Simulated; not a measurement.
# KBr3: the cost of one run

Computed with an electronic-structure code (DFT PBE, scalar-relativistic, plane waves, PAW, unless a step's input says otherwise).

1 further run of the same task is left out (it didn't finish).

## 1. Starting point

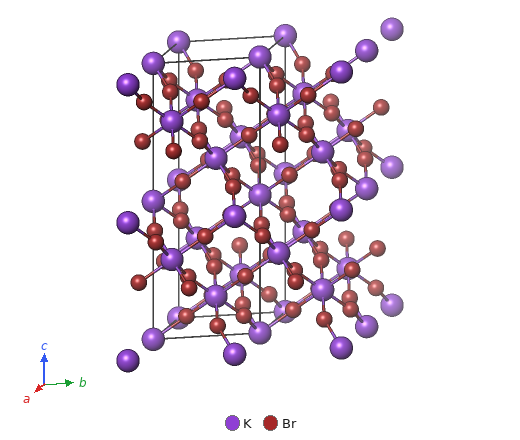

The starting structure, seen slightly off an axis (potassium purple, bromine red). 2×2×1 cells are drawn. Atoms on the faces are drawn again on the opposite ones. The cell drawn here is the conventional one.

Structure file:

```cif
data_structure
_symmetry_space_group_name_H-M 'R-3c:H'
_symmetry_Int_Tables_number 167
_cell_length_a 7.1300
_cell_length_b 7.1300
_cell_length_c 17.9985
_cell_angle_alpha 90.000
_cell_angle_beta 90.000
_cell_angle_gamma 120.000
_cell_volume 792.40
loop_
_atom_site_label
_atom_site_type_symbol
_atom_site_symmetry_multiplicity
_atom_site_Wyckoff_symbol
_atom_site_fract_x
_atom_site_fract_y
_atom_site_fract_z
_atom_site_occupancy
K1 K 6 b 0.33333 0.66667 0.16667 1
Br1 Br 18 e 0.09417 0.33333 0.08333 1
```

This is candidate A: AlF3 type (R-3c, No. 167).

(A quick probe on a coarse mesh, which set the mesh and smearing, is not shown.)

## 3. Coarse relaxation (candidate A)

Contents of input.yaml:

```yaml
crystal:
  lattice:
    - [3.5650067323, 2.0582575964, 5.999492186]
    - [-3.5650067323, 2.0582575964, 5.999492186]
    - [0.0, -4.116515193, 5.999492186]
  atoms:
    - { symbol: K, position: [0.5, 0.5, 0.5] }
    - { symbol: K, position: [0.0, 0.0, 0.0] }
    - { symbol: Br, position: [0.1775, 0.3225, 0.75] }
    - { symbol: Br, position: [0.75, 0.1775, 0.3225] }
    - { symbol: Br, position: [0.3225, 0.75, 0.1775] }
    - { symbol: Br, position: [0.8225, 0.6775, 0.25] }
    - { symbol: Br, position: [0.25, 0.8225, 0.6775] }
    - { symbol: Br, position: [0.6775, 0.25, 0.8225] }
basis:
  ecutwfc: 420
kpoints:
  mp_grid: { grid: [3, 3, 3] }
hamiltonian:
  xc: pbe
scf:
  occupations: { method: gaussian, width: 0.1 }
  lower_state_search: "off"
output:
  forces: true
  stress: true
  eigenvalues: true
relax:
  adjacent_minimum: "off"
  f_tol: 0.04
  max_steps: 70
  cell: { stress_tol: 0.4 }
```

Launch:

```console
> dft run input.yaml --threads 1 --pin off --max-ram 2560MiB --backend cpu --events-out ev --progress --plain --runs-dir out
```

**Question.** How long does this run take on 1 thread of Arm Neoverse V2, shared host, and how much memory does it need?

About 66 s, with a peak of 0.46 GiB.
